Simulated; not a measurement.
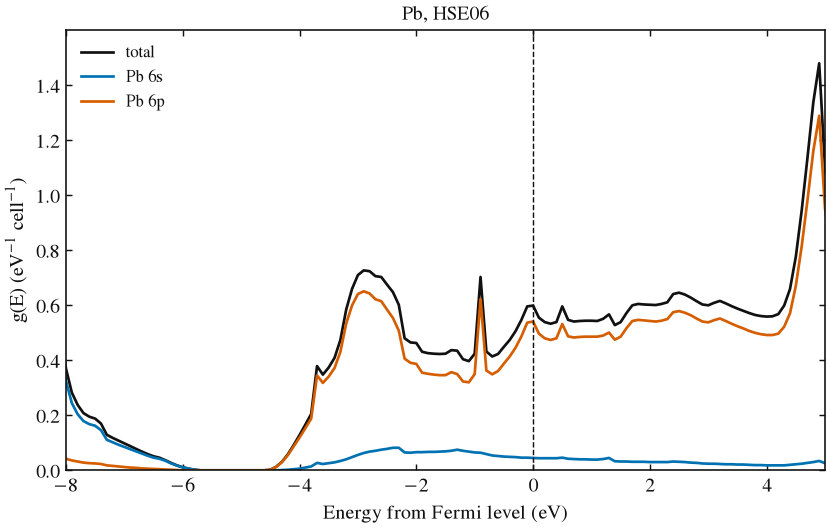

Density of states. Energies are counted from the Fermi level. The partial curves are projected on Löwdin-orthogonalised atomic shells.

The material is Pb, space group Im-3m, 1 atom in the cell, bcc type.

Level of theory: DFT HSE06, scalar-relativistic, plane waves, PAW, no spin polarisation, 8×8×8 k mesh, 600 eV cutoff, Gaussian smearing of 0.05 eV.

Question: Metal or insulator, and how many states lie at the Fermi level?

Answer: It is a metal. The density of states at the Fermi level is about 0.57 per eV and cell (mean within 0.25 eV).

Question: Which states dominate at the Fermi level?

Answer: By projected weight, the states within 0.3 eV of the Fermi level are Pb 6p almost alone.

Spin-orbit coupling is left out, which matters for Pb.

Timing: the HSE06 single point behind this took 1.9 min of wall time on 4 threads (processor not recorded). The program was a development build.
